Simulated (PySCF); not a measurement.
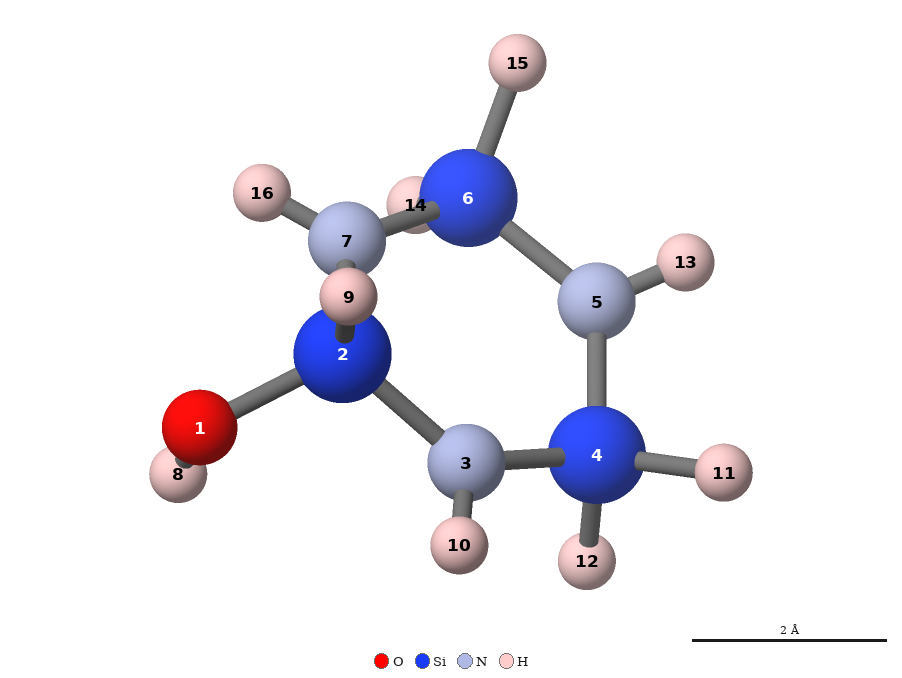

Numbered structure. Computed geometry: PBE0-D3(BJ)/def2-SVP optimisation. No frequency run is at hand to confirm it as a minimum.

Which atoms are bonded, and how long are the bonds?

```json
{"bond": "O1–Si2", "length (Å)": "1.665", "order": "single"}
{"bond": "O1–H8", "length (Å)": "0.963", "order": "single"}
{"bond": "Si2–N3", "length (Å)": "1.733", "order": "single"}
{"bond": "Si2–N7", "length (Å)": "1.734", "order": "single"}
{"bond": "Si2–H9", "length (Å)": "1.485", "order": "single"}
{"bond": "N3–Si4", "length (Å)": "1.737", "order": "single"}
{"bond": "N3–H10", "length (Å)": "1.018", "order": "single"}
{"bond": "Si4–N5", "length (Å)": "1.735", "order": "single"}
{"bond": "Si4–H11", "length (Å)": "1.498", "order": "single"}
{"bond": "Si4–H12", "length (Å)": "1.499", "order": "single"}
{"bond": "N5–Si6", "length (Å)": "1.734", "order": "single"}
{"bond": "N5–H13", "length (Å)": "1.015", "order": "single"}
{"bond": "Si6–N7", "length (Å)": "1.735", "order": "single"}
{"bond": "Si6–H14", "length (Å)": "1.500", "order": "single"}
{"bond": "Si6–H15", "length (Å)": "1.499", "order": "single"}
{"bond": "N7–H16", "length (Å)": "1.018", "order": "single"}
```

The PBE0-D3(BJ)/def2-SVP geometry optimisation behind this (16 atoms in its input) took 94 s (wall time) on one thread (processor not recorded).
